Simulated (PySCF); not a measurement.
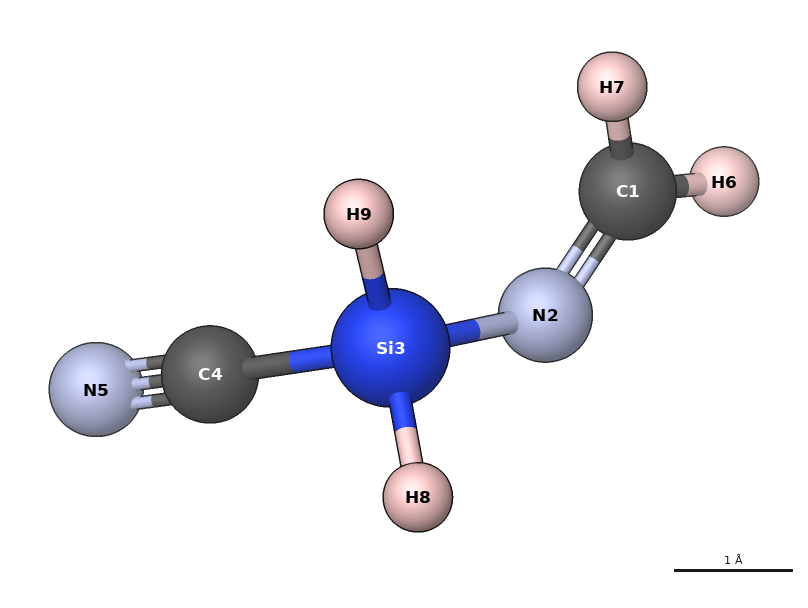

Numbered structure. The computed structure is the end point of a PBE0-D3(BJ)/def2-SVP optimisation. No frequency run is at hand to confirm it as a minimum.

**How are the neighbours of atom 2 arranged?**

N2 has 2 neighbours (C1 at 1.26, Si3 at 1.75 Å); the arrangement is bent.

**Describe the coordination of atom 3.**

Si3 has 4 neighbours (N2 at 1.75, C4 at 1.86, H8 at 1.48, H9 at 1.50 Å); the arrangement is tetrahedral.

**How are the neighbours of atom 1 arranged?**

C1 has 3 neighbours (N2 at 1.26, H6 at 1.11, H7 at 1.11 Å); the arrangement is trigonal planar.

**What is the geometry at C4?**

C4 has 2 neighbours (Si3 at 1.86, N5 at 1.16 Å); the arrangement is linear.

**What is the dihedral angle C1–N2–Si3–C4?**

118° in size, that is anticlinal.

The PBE0-D3(BJ)/def2-SVP geometry optimisation behind this (9 atoms in its input) took 18 s of wall time on one thread (processor not recorded).
